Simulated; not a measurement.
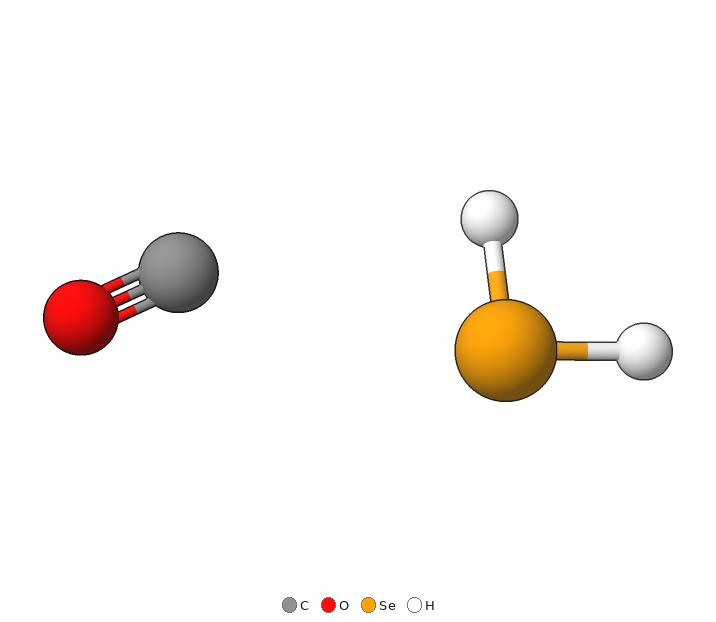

The computed structure is the end point of a PBE0-D4/def2-TZVP optimisation. Properties computed with RKS PBE0-D4/def2-TZVPPD.

What does the calculation give?

The species is CH2OSe (`[C-]#[O+].[SeH2]`).
- HOMO energy (Kohn–Sham orbital): −7.09 eV
- LUMO energy (Kohn–Sham orbital): −0.92 eV
- HOMO–LUMO gap: 6.17 eV

Timing: the PBE0-D4/def2-TZVPPD run behind this (5 atoms in its input) needed 2.4 s of wall time on 2 threads of Arm Neoverse V1. The host was shared, so the time is rough. The program was a development build.
